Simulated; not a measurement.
# Thickness series of a ZrN/ZnO/HfB2 junction, part 2 of 6

How fast does the current through ZrN/ZnO/HfB2 fall with each added layer? The lower electrode is ZrN rock salt(111), the upper one HfB2 AlB2(0001); the barrier is ZnO wurtzite(0001) (whole bilayers). In the first transport cell, after relaxation, the nearest pair of electrode and barrier is Zr–O at 2.08 Å, along the normal, at the lower face and B–Zn at 2.78 Å, at a slant, at the upper one. All share a net of side 3.271 Å, which strains the lower electrode by +0.6 %, the upper one by +3.8 % and the barrier by -0.6 %, against typed lattice constants near PBE's. The first steps treat the bulk electrodes alone.

PBE DFT, plane waves, PAW files (the session's first sound run).

So far: Starting point; The strained electrode, 6 atoms, electrode ZrN rock salt(111).

### 3. Layer spacing of the electrode, 3 atoms, electrode HfB2 AlB2(0001)

System of this step: HfB2. Symmetry: P6/mmm, No. 191, hexagonal system. The conventional cell has a = 3.271 Å, b = 3.271 Å, c = 3.396 Å, α = 90.00°, β = 90.00°, γ = 120.00°. Hf has 12 B at 2.54 Å nearest. Nearest to B lie 3 B at 1.89 Å and 6 Hf at 2.54 Å. Farther neighbours are not listed.

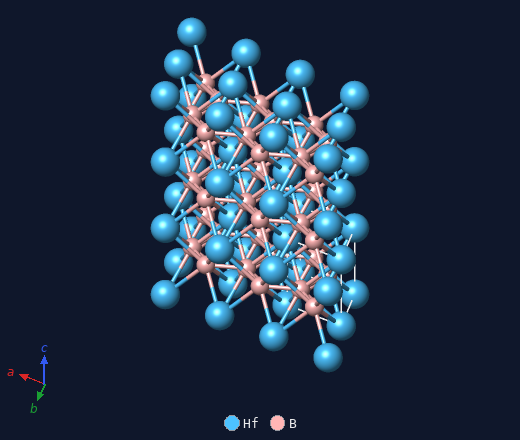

The cell of this step (hafnium blue, boron pink). 3×2×3 cells are drawn. Some periodic images of atoms are drawn too.

The electrode is held to the junction's net and relaxed along the normal; its spacing is used for the ideal lead layers.

Input file input.yaml:

```yaml
crystal:
  lattice:
    - [3.271, 0.0, 0.0]
    - [-1.6355, 2.8327690958, 0.0]
    - [0.0, 0.0, 3.3961577778]
  atoms:
    - { symbol: Hf, position: [0.0, 0.0, 0.0] }
    - { symbol: B, position: [0.3333333333, 0.6666666667, 0.5] }
    - { symbol: B, position: [0.6666666667, 0.3333333333, 0.5] }
kpoints:
  mp_grid: { grid: [12, 12, 9] }
scf:
  occupations: { method: fermi_dirac, width: 0.1 }
  max_iter: 150
hamiltonian:
  xc: pbe
relax:
  f_tol: 0.01
  max_steps: 40
  cell: { fix: [a, b, angles] }
```

The run is started by

```console
$ dft run input.yaml --threads 4 --pin off --max-ram 10240MiB --backend cpu --events-out ev --progress --plain --runs-dir out
```

Numbers of over 12 decimals in the logs are rounded to 6 here.

Output:

```text
[...]
Crystal: 3 atoms, lattice volume = 31.469 Å³
Basis set: ecut = 420 eV, 635 PW (Γ), exchange–correlation on 48×48×48 points (8 copies of the dense FFT grid, shifted against one another)
Bands: 20, of which v1, the nominal top of the filled ones, is band 16 counted from 1 (15 counted from 0)
Symmetry: 24 space group operations
[...]
k-points: 95 of 1296
[...]
SCF iter   1: F=—  HF=-16036.058536 eV  |F-HF|=—  |Δ(HF+E_count)|=         —  Δρ=2.48e-3  dr2=2.84e-3  ethr=1.77e-3  ⟨swp⟩=4.0  Hψ=7319  notcnv=0
[...]
SCF iter   6: F=-16036.057805 eV  HF=-16036.057805 eV  |F-HF|=3.38e-8  |Δ(HF+E_count)|=   1.50e-7  Δρ=8.99e-6  dr2=3.42e-8  ethr=3.13e-10  ⟨swp⟩=4.7  Hψ=7446  notcnv=0
SCF 1 converged in 6 iterations: F = -16036.057805 eV  dr2 = 3.42e-8
[...]
relax step   1: F+E_penalty+E_count = -16036.05780480 eV  Δ(F+E_penalty+E_count) = +0.000e0 eV  max|allowed force component| = 1.480e-16 eV/Å  Δτ_max = 0.0000 Å  P = -12.551 GPa  Ω = 31.469 Å³  fix = [a, b, alpha, beta, gamma]  reactions: a -19.862, b -19.862 GPa  (6 SCF iters, dr2 threshold 1.00e-7 eV, accepted)
Crystal: 3 atoms, lattice volume = 31.783 Å³
[...]
SCF iter   5: F=-16036.057598 eV  HF=-16036.057598 eV  |F-HF|=3.58e-8  |Δ(HF+E_count)|=   1.11e-7  Δρ=1.76e-5  dr2=2.77e-8  ethr=9.37e-10  ⟨swp⟩=4.4  Hψ=7111  notcnv=0
SCF 2 converged in 5 iterations: F = -16036.057598 eV  dr2 = 2.77e-8
relax step   2: F+E_penalty+E_count = -16036.05759835 eV  Δ(F+E_penalty+E_count) = +2.065e-4 eV  max|allowed force component| = 1.604e-16 eV/Å  Δτ_max = 0.0000 Å  P = -14.480 GPa  Ω = 31.783 Å³  energy of the carried Pulay correction = -3.444e-4 eV  fix = [a, b, alpha, beta, gamma]  reactions: a -20.771, b -20.771 GPa  (5 SCF iters, dr2 threshold 3.00e-7 eV, accepted)
Crystal: 3 atoms, lattice volume = 31.633 Å³
[...]
SCF iter   4: F=-16036.058669 eV  HF=-16036.058669 eV  |F-HF|=3.90e-9  |Δ(HF+E_count)|=   1.95e-7  Δρ=3.17e-5  dr2=1.33e-7  ethr=9.37e-10  ⟨swp⟩=4.6  Hψ=7328  notcnv=0
SCF 3 converged in 4 iterations: F = -16036.058669 eV  dr2 = 1.33e-7
relax step   3: F+E_penalty+E_count = -16036.05866869 eV  Δ(F+E_penalty+E_count) = -1.070e-3 eV  max|allowed force component| = 1.850e-16 eV/Å  Δτ_max = 0.0000 Å  P = -13.573 GPa  Ω = 31.633 Å³  energy of the carried Pulay correction = -1.801e-4 eV  fix = [a, b, alpha, beta, gamma]  reactions: a -20.347, b -20.347 GPa  (4 SCF iters, dr2 threshold 3.00e-7 eV, accepted)
[...]
SCF iter   6: F=-16036.058841 eV  HF=-16036.058841 eV  |F-HF|=5.46e-12  |Δ(HF+E_count)|=  1.09e-11  Δρ=7.45e-8  dr2=5.85e-13  ethr=1.00e-12  ⟨swp⟩=5.4  Hψ=8370  notcnv=0
SCF 4 converged in 6 iterations: F = -16036.058841 eV  dr2 = 5.85e-13
relax step   4: F+E_penalty+E_count = -16036.05884100 eV  Δ(F+E_penalty+E_count) = -1.723e-4 eV  max|allowed force component| = 2.591e-16 eV/Å  Δτ_max = 0.0000 Å  P = -13.566 GPa  Ω = 31.633 Å³  fix = [a, b, alpha, beta, gamma]  reactions: a -20.343, b -20.343 GPa  stress off target by 1.07e-2 GPa on what of the cell is left free  SCF on the basis re-selected at this cell (its energy is not comparable with the rows above)  (6 SCF iters)
basis re-selected at this cell: Δ(F+E_penalty+E_count) = -1.723e-4 eV, ΔP = +0.008 GPa vs the last step (what re-selecting the basis moved, of the pressure what is left beyond the Pulay correction that the steps carried, after the strain that the cell walked since its last selection, with what the two solves' SCF thresholds leave and, on support functions, any second-order correction that the steps lacked; it is no m [...]
SCF converged after 6 iterations
Free energy (F): -16036.058841 eV
[...]
Internal energy: -16036.048861 eV  (E = F + TS)
E sigma→0 (E₀):  -16036.053851 eV
Entropy (-TS):   -0.009980 eV (-3.327 meV/atom)
Fermi energy:    19.293239 eV
[...]
--- Stress (GPa, compression-positive) ---
      -20.343031      -0.000000       0.000000
        0.000000     -20.343031      -0.000000
        0.000000      -0.000000      -0.010653
  P = ⅓ Tr σ = -13.5656 GPa (-135.656 kbar)
--- Relaxed structure (3 steps of the walk, 3 accepted, 1 SCFs on fresh bases) ---
[...]
cell:  # Å, volume = 31.6329 Å³
    - [3.271000, 0, 0.0]
    - [-1.635500, 2.832769, 0.0]
    - [0.0, 0.0, 3.413871]
  atoms:
    - { symbol: Hf, position: [0, 0, 0.0] }
    - { symbol: B, position: [0.333333, 0.666667, 0.5] }
    - { symbol: B, position: [0.666667, 0.333333, 0.5] }
```

The job ended after 2.5 s (4 threads of Arm Neoverse V2, shared host; peak memory 0.38 GiB; 8.9 s of CPU time).

Relaxation path:

```tsv
step	energy less that of the first step (eV)	largest force component (eV/Å)	pressure (GPa)	volume (Å³)
1	0.0000	0.0000	-12.55	31.47
2	0.0002	0.0000	-14.48	31.78
3	-0.0009	0.0000	-13.57	31.63
4*	-0.0010	0.0000	-13.57	31.63
```

Relaxation steps marked * repeat the geometry before them on a plane-wave basis chosen anew for their cell, so energy and pressure can jump there.

Forces are held to the 24 operations that the run works with; a distortion that breaks them can't arise in this run.

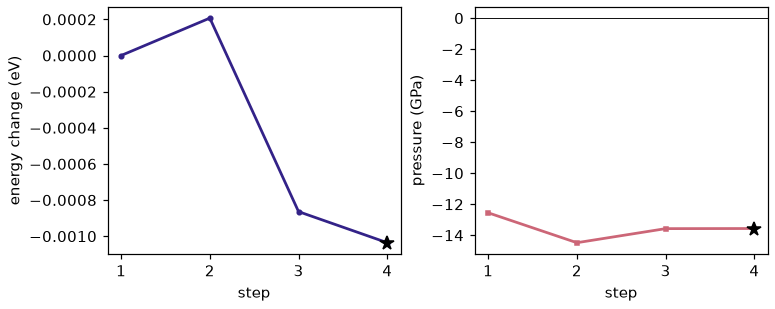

Energy and pressure along the relaxation. Stars mark steps on a basis chosen anew.

```tsv
conventional cell, symmetrised	before	after	change
a (Å)	3.271	3.271	+0.0 %
b (Å)	3.271	3.271	+0.0 %
c (Å)	3.396	3.414	+0.5 %
volume (Å³/atom)	10.49	10.54	+0.5 %
```

The relaxed structure:

```xyz
3
Lattice="3.2710 0.0000 0.0000 -1.6355 2.8328 0.0000 0.0000 0.0000 3.4139" Properties=species:S:1:pos:R:3 pbc="T T T"
Hf    0.0000    0.0000    0.0000
B     0.0000    1.8885    1.7069
B     1.6355    0.9443    1.7069
```

This step gave:

* free energy: -16036.0588 eV
* Fermi energy: 19.29 eV
* pressure: -13.57 GPa

### 4. Relaxing the interfaces

System of this step: ZrN/ZnO/HfB2. The cell holds 18 atoms: 2 N, 2 Zr, 4 O, 4 Zn, 4 B and 2 Hf. Cell: a = 3.271 Å, b = 3.271 Å, c = 37.243 Å, α = 90.0°, β = 90.0°, γ = 120.0°. Vacuum lies along c.

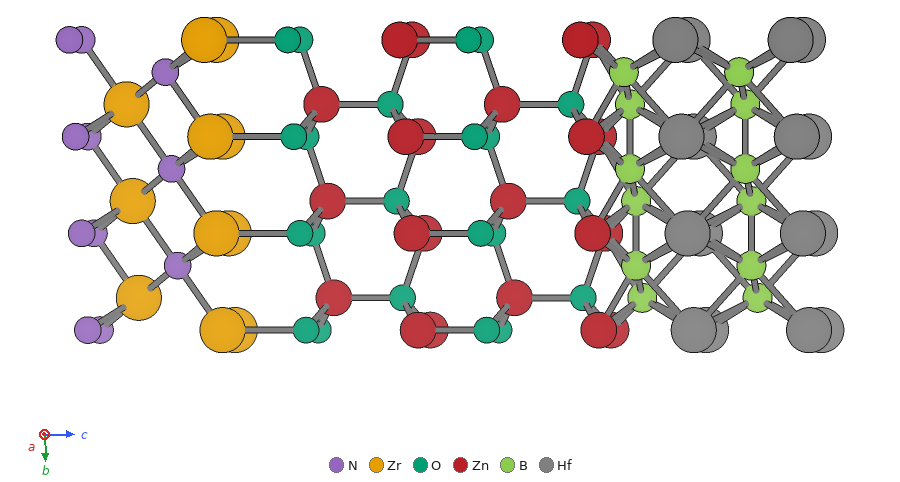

The cell of this step (nitrogen purple, zirconium orange, oxygen teal, zinc red, boron green, hafnium grey). Bonds to atoms that aren't drawn are left out. 1×3×1 cells are drawn. Some periodic images of atoms are drawn too.

Tunnelling depends exponentially on distance, so the interfaces are relaxed first. A short slab in vacuum serves: only the barrier and the layers next to it are taken over, and later cells can add or drop layers in the barrier's middle. The dipole correction removes the field that unlike faces would set up across the vacuum.

Input file input.yaml:

```yaml
crystal:
  lattice:
    - [3.271, 0.0, 0.0]
    - [-1.6355, 2.8327690958, 0.0]
    - [0.0, 0.0, 37.2429663539]
  atoms:
    - { symbol: "N", position: [0.0, 0.0, 0.2148056609] }
    - { symbol: Zr, position: [0.33333333, 0.66666667, 0.2503203787] }
    - { symbol: "N", position: [0.66666667, 0.33333333, 0.2858350966] }
    - { symbol: Zr, position: [0.0, 0.0, 0.3213498144] }
    - { symbol: O, position: [0.0, 0.0, 0.3874025551] }
    - { symbol: Zn, position: [0.33333333, 0.66666667, 0.40454864] }
    - { symbol: O, position: [0.33333333, 0.66666667, 0.4588445756] }
    - { symbol: Zn, position: [0.0, 0.0, 0.4759906605] }
    - { symbol: O, position: [0.0, 0.0, 0.5302865961] }
    - { symbol: Zn, position: [0.33333333, 0.66666667, 0.547432681] }
    - { symbol: O, position: [0.33333333, 0.66666667, 0.6017286166] }
    - { symbol: Zn, position: [0.0, 0.0, 0.6188747016] }
    - { symbol: B, position: [0.33333333, 0.66666667, 0.6484104799] }
    - { symbol: B, position: [0.66666667, 0.33333333, 0.6484104799] }
    - { symbol: Hf, position: [0.0, 0.0, 0.6940050997] }
    - { symbol: B, position: [0.33333333, 0.66666667, 0.7395997194] }
    - { symbol: B, position: [0.66666667, 0.33333333, 0.7395997194] }
    - { symbol: Hf, position: [0.0, 0.0, 0.7851943391] }
kpoints:
  mp_grid: { grid: [8, 8, 1] }
scf:
  occupations: { method: fermi_dirac, width: 0.1 }
  max_iter: 150
hamiltonian:
  xc: pbe
efield:
  axis: 3
  dipole_correction: true
relax:
  f_tol: 0.04
  max_steps: 60
output:
  forces: true
```

Output:

```text
[...]
Crystal: 18 atoms, lattice volume = 345.093 Å³
Basis set: ecut = 420 eV, 6881 PW (Γ), exchange–correlation on 48×48×500 points (8 copies of the dense FFT grid, shifted against one another)
Bands: 103, of which v1, the nominal top of the filled ones, is band 85 counted from 1 (84 counted from 0)
Symmetry: 6 space group operations
[...]
k-points: 10 of 64 (time reversal used)
[...]
SCF iter   1: F=—  HF=-56752.199665 eV  |F-HF|=—  |Δ(HF+E_count)|=         —  Δρ=1.53e-2  dr2=6.78e1  ethr=1.77e-3  p=0.163 e·Å  D=8.54e-2 V/Å  ΔV_dip=-3.18 eV  dr2_dipole=5.15e1  V_vac-E_F(+/−)=4.90/8.06 eV  ⟨swp⟩=7.7  Hψ=4929  notcnv=0  defer=25
efield: sawtooth ramp at fractional position 0.9500 (placed from the atoms, in the widest stretch of the axis that holds none; the zero of the levels goes with the place), width 0.1000; the density the first Hamiltonian is built on has a dipole p = 0.163 e·Å; the dipole correction subtracts the counter field D = 8.54e-2 V/Å, which shifts the + side's vacuum level by -3.18 eV against the − side's; the planar-averaged density in the ramp window peaks in size at 1.8e-4 e/Å³
[...]
SCF iter   2: F=—  HF=-56753.818692 eV  |F-HF|=—  |Δ(HF+E_count)|=    1.62e0  Δρ=3.84e-2  dr2=1.48e2  ethr=1.77e-3  p=0.163 e·Å  D=8.53e-2 V/Å  ΔV_dip=-3.18 eV  dr2_dipole=5.38e1  V_vac-E_F(+/−)=4.39/7.57 eV  ⟨swp⟩=3.5  Hψ=2066  notcnv=0  defer=40
[...]
SCF iter  14: F=-56751.550407 eV  HF=-56751.550408 eV  |F-HF|=6.88e-7  |Δ(HF+E_count)|=   5.80e-7  Δρ=6.94e-6  dr2=7.50e-7  ethr=2.35e-8  p=0.172 e·Å  D=9.01e-2 V/Å  ΔV_dip=-3.36 eV  dr2_dipole=5.90e-8  V_vac-E_F(+/−)=4.63/7.98 eV  ⟨swp⟩=3.5  Hψ=3867  notcnv=0
WARN: efield: at this solve's end the planar-averaged density reaches 1.87e-5 e/Å³ inside the ramp window [0.9231, 0.0769] (bound 1e-5 e/Å³); the window's nearer edge stands 5.14 Å from this solve's nearest atom along the axis. Its work functions, free energy, forces, stress, dipole, levels and responses can be off, and this figure does not tell by how much. A short vacuum, a low `basis.ecutwfc` or `basis.ecutrho_ratio` and negative occupations (`scf.occupations.method`) can put density there. See the manual's quickstart, § The vacuum guard
SCF 1 converged in 14 iterations: F = -56751.550407 eV  dr2 = 7.50e-7
[...]
relax step   1: F+E_penalty+E_count = -56751.55040721 eV  Δ(F+E_penalty+E_count) = +0.000e0 eV  max|allowed force component| = 5.340e0 eV/Å  Δτ_max = 0.0000 Å  (14 SCF iters, dr2 threshold 4.00e-5 eV, accepted)
[...]
SCF iter   1: F=—  HF=-56754.011942 eV  |F-HF|=—  |Δ(HF+E_count)|=         —  Δρ=1.98e-2  dr2=2.98e0  ethr=1.74e-3  p=0.172 e·Å  D=9.01e-2 V/Å  ΔV_dip=-3.36 eV  dr2_dipole=3.85e-1  V_vac-E_F(+/−)=4.68/8.04 eV  ⟨swp⟩=1.0  Hψ=4513  notcnv=0  defer=39
efield: sawtooth ramp at fractional position 0.9500 (handed on by an earlier solve), width 0.1000; the density the first Hamiltonian is built on has a dipole p = 0.172 e·Å; the dipole correction subtracts the counter field D = 9.01e-2 V/Å, which shifts the + side's vacuum level by -3.36 eV against the − side's; the planar-averaged density in the ramp window peaks in size at 1.5e-5 e/Å³
[...]
SCF iter   2: F=—  HF=-56753.731786 eV  |F-HF|=—  |Δ(HF+E_count)|=   2.80e-1  Δρ=9.92e-3  dr2=6.35e-1  ethr=1.74e-3  p=0.110 e·Å  D=5.78e-2 V/Å  ΔV_dip=-2.15 eV  dr2_dipole=6.73e-2  V_vac-E_F(+/−)=4.63/6.78 eV  ⟨swp⟩=3.0  Hψ=1816  notcnv=0  defer=41
[...]
SCF iter   9: F=-56753.626168 eV  HF=-56753.626167 eV  |F-HF|=7.41e-7  |Δ(HF+E_count)|=   2.80e-6  Δρ=2.45e-5  dr2=2.59e-6  ethr=1.48e-8  p=0.140 e·Å  D=7.32e-2 V/Å  ΔV_dip=-2.73 eV  dr2_dipole=5.26e-7  V_vac-E_F(+/−)=4.64/7.37 eV  ⟨swp⟩=4.8  Hψ=3570  notcnv=0
[...]
SCF 2 converged in 9 iterations: F = -56753.626168 eV  dr2 = 2.59e-6
relax step   2: F+E_penalty+E_count = -56753.62616784 eV  Δ(F+E_penalty+E_count) = -2.076e0 eV  max|allowed force component| = 2.111e0 eV/Å  Δτ_max = 0.1947 Å  (9 SCF iters, dr2 threshold 1.00e-4 eV, accepted)
SCF iter   1: F=—  HF=-56755.078337 eV  |F-HF|=—  |Δ(HF+E_count)|=         —  Δρ=1.50e-2  dr2=6.32e0  ethr=3.10e-3  p=0.140 e·Å  D=7.32e-2 V/Å  ΔV_dip=-2.73 eV  dr2_dipole=7.42e0  V_vac-E_F(+/−)=4.60/7.33 eV  ⟨swp⟩=4.5  Hψ=3159  notcnv=0  defer=37
efield: sawtooth ramp at fractional position 0.9556 (placed anew in the vacuum of the place that an earlier solve handed on: the zero of the levels moves with the ramp), width 0.1000; the density the first Hamiltonian is built on has a dipole p = 0.140 e·Å; the dipole correction subtracts the counter field D = 7.32e-2 V/Å, which shifts the + side's vacuum level by -2.73 eV against the − side's; the planar-averaged density in the ramp window peaks in size at 1.3e-5 e/Å³
[...]
SCF iter   2: F=—  HF=-56754.819061 eV  |F-HF|=—  |Δ(HF+E_count)|=   2.59e-1  Δρ=1.12e-2  dr2=1.09e0  ethr=3.10e-3  p=0.046 e·Å  D=2.44e-2 V/Å  ΔV_dip=-0.91 eV  dr2_dipole=7.46e-1  V_vac-E_F(+/−)=4.62/5.53 eV  ⟨swp⟩=2.7  Hψ=1964  notcnv=0  defer=53
[...]
SCF iter   8: F=-56754.705469 eV  HF=-56754.705489 eV  |F-HF|=2.01e-5  |Δ(HF+E_count)|=   1.15e-5  Δρ=9.52e-5  dr2=3.57e-5  ethr=5.88e-8  p=0.060 e·Å  D=3.13e-2 V/Å  ΔV_dip=-1.17 eV  dr2_dipole=5.31e-6  V_vac-E_F(+/−)=4.64/5.80 eV  ⟨swp⟩=3.8  Hψ=4543  notcnv=0
[...]
SCF 3 converged in 8 iterations: F = -56754.705469 eV  dr2 = 3.57e-5
relax step   3: F+E_penalty+E_count = -56754.70546903 eV  Δ(F+E_penalty+E_count) = -1.079e0 eV  max|allowed force component| = 1.869e0 eV/Å  Δτ_max = 0.1945 Å  (8 SCF iters, dr2 threshold 1.00e-4 eV, accepted)
[...]
relax step   4: F+E_penalty+E_count = -56755.37313510 eV  Δ(F+E_penalty+E_count) = -6.677e-1 eV  max|allowed force component| = 2.066e0 eV/Å  Δτ_max = 0.1945 Å  (8 SCF iters, dr2 threshold 1.00e-4 eV, accepted)
[...]
relax step   5: F+E_penalty+E_count = -56755.81256778 eV  Δ(F+E_penalty+E_count) = -4.394e-1 eV  max|allowed force component| = 1.007e0 eV/Å  Δτ_max = 0.1952 Å  (7 SCF iters, dr2 threshold 1.00e-4 eV, accepted)
[...]
relax step   6: F+E_penalty+E_count = -56756.01349481 eV  Δ(F+E_penalty+E_count) = -2.009e-1 eV  max|allowed force component| = 4.603e-1 eV/Å  Δτ_max = 0.2000 Å  (9 SCF iters, dr2 threshold 1.00e-4 eV, accepted)
[...]
relax step   7: F+E_penalty+E_count = -56756.05595997 eV  Δ(F+E_penalty+E_count) = -4.247e-2 eV  max|allowed force component| = 1.478e-1 eV/Å  Δτ_max = 0.1115 Å  (9 SCF iters, dr2 threshold 4.43e-5 eV, accepted)
[...]
relax step   8: F+E_penalty+E_count = -56756.05996375 eV  Δ(F+E_penalty+E_count) = -4.004e-3 eV  max|allowed force component| = 1.095e-1 eV/Å  Δτ_max = 0.0438 Å  (9 SCF iters, dr2 threshold 2.25e-6 eV, accepted)
SCF iter   1: F=—  HF=-56756.061952 eV  |F-HF|=—  |Δ(HF+E_count)|=         —  Δρ=4.54e-4  dr2=4.45e-3  ethr=5.01e-5  p=0.053 e·Å  D=2.80e-2 V/Å  ΔV_dip=-1.04 eV  dr2_dipole=4.38e-3  V_vac-E_F(+/−)=4.60/5.64 eV  ⟨swp⟩=2.0  Hψ=1600  notcnv=0  defer=48
[...]
SCF iter   9: F=-56756.061124 eV  HF=-56756.061124 eV  |F-HF|=1.15e-9  |Δ(HF+E_count)|=   2.66e-8  Δρ=2.38e-6  dr2=2.87e-8  ethr=5.88e-11  p=0.055 e·Å  D=2.89e-2 V/Å  ΔV_dip=-1.08 eV  dr2_dipole=1.24e-8  V_vac-E_F(+/−)=4.60/5.68 eV  ⟨swp⟩=5.2  Hψ=3935  notcnv=0
[...]
SCF 9 converged in 9 iterations: F = -56756.061124 eV  dr2 = 2.87e-8
relax step   9: F+E_penalty+E_count = -56756.06112448 eV  Δ(F+E_penalty+E_count) = -1.161e-3 eV  max|allowed force component| = 8.896e-3 eV/Å  Δτ_max = 0.0071 Å  (9 SCF iters, accepted)
SCF converged after 9 iterations
Free energy (F): -56756.061124 eV
[...]
Internal energy: -56755.866121 eV  (E = F + TS)
E sigma→0 (E₀):  -56755.963623 eV
Entropy (-TS):   -0.195003 eV (-10.834 meV/atom)
Fermi energy:    6.289245 eV
Dipole field:    D = 0.028822 V/Å  (p = 0.054966 e·Å, saw-weighted, corrected)
Work function:   Φ+ = 4.5995 eV   Φ− = 5.6733 eV
Levels:          The Fermi level and band energies are counted from a zero that moves with the ramp; work functions are not
Vacuum region:   at the solve's end the planar-averaged density reaches 2.70e-5 e/Å³ inside the ramp window [0.9334, 0.0871] (bound 1e-5 e/Å³)
[...]
--- Forces (eV/Å), atoms counted from 1 ---
  atom   1  N      0.00000000     0.00000000     0.00214507
  atom   2  Zr     0.00000000    -0.00000000     0.00332415
  atom   3  N     -0.00000000     0.00000000    -0.00419455
  atom   4  Zr     0.00000000    -0.00000000     0.00398835
  atom   5  O     -0.00000000    -0.00000000    -0.00889862
  atom   6  Zn    -0.00000000    -0.00000000     0.00389412
  atom   7  O      0.00000000     0.00000000    -0.00579138
  atom   8  Zn     0.00000000     0.00000000     0.00040118
  atom   9  O      0.00000000    -0.00000000     0.00590885
  atom  10  Zn     0.00000000    -0.00000000     0.00212465
  atom  11  O      0.00000000    -0.00000000    -0.00481726
  atom  12  Zn     0.00000000     0.00000000     0.00175413
  atom  13  B      0.00000000     0.00000000    -0.00000397
  atom  14  B      0.00000000    -0.00000000    -0.00139198
  atom  15  Hf     0.00000000     0.00000000     0.00061617
  atom  16  B      0.00000000     0.00000000     0.00143006
  atom  17  B      0.00000000    -0.00000000     0.00129027
  atom  18  Hf    -0.00000000     0.00000000    -0.00183174
  max |Σ_I F_I| component: 5.25e-5 eV/Å
--- Relaxed structure (9 steps of the walk, 9 accepted, 0 SCFs on fresh bases) ---
  F+E_penalty+E_count = -56756.06112448 eV   max|allowed force component| = 8.896e-3 eV/Å
  atoms:
    - { symbol: N, position: [-1.0830370959500976e-17, 2.2501434069519435e-17, 0.221471] }
    - { symbol: Zr, position: [0.333333, 0.666667, 0.242004] }
    - { symbol: N, position: [0.666667, 0.333333, 0.287321] }
    - { symbol: Zr, position: [-1.954637417342915e-17, 2.2501434069520726e-17, 0.317673] }
    - { symbol: O, position: [-2.816545342929851e-17, 2.2501434069520735e-17, 0.373498] }
    - { symbol: Zn, position: [0.333333, 0.666667, 0.392857] }
    - { symbol: O, position: [0.333333, 0.666667, 0.444866] }
    - { symbol: Zn, position: [-2.5883271954541274e-17, 2.2501434069520748e-17, 0.464794] }
    - { symbol: O, position: [-2.75953573803223e-17, 2.250143406952083e-17, 0.517058] }
    - { symbol: Zn, position: [0.333333, 0.666667, 0.536763] }
    - { symbol: O, position: [0.333333, 0.666667, 0.589176] }
    - { symbol: Zn, position: [-2.342221732305185e-17, 2.2501434069520812e-17, 0.610599] }
    - { symbol: B, position: [0.333333, 0.666667, 0.665854] }
    - { symbol: B, position: [0.666667, 0.333333, 0.665427] }
    - { symbol: Hf, position: [-2.9378732735722947e-18, 2.2501434069520837e-17, 0.710036] }
    - { symbol: B, position: [0.333333, 0.666667, 0.756323] }
    - { symbol: B, position: [0.666667, 0.333333, 0.756365] }
    - { symbol: Hf, position: [-3.503584934521804e-18, 2.25014340695208e-17, 0.800554] }
```

Elapsed: 77 s, on 4 threads; peak memory 1.2 GiB; 5.1 min of CPU time.

(Part 2 of 6 ends here.)

[Logs are printed without paths, hosts, clocks, repeated set-up lines and the standing remarks that a program may print on its own settings, such as how far it seeks lower states.]

[Hosts, paths, dates, database ids (printed as entryN), source tags and the programs' standing remarks are cut or masked in the printed files.]
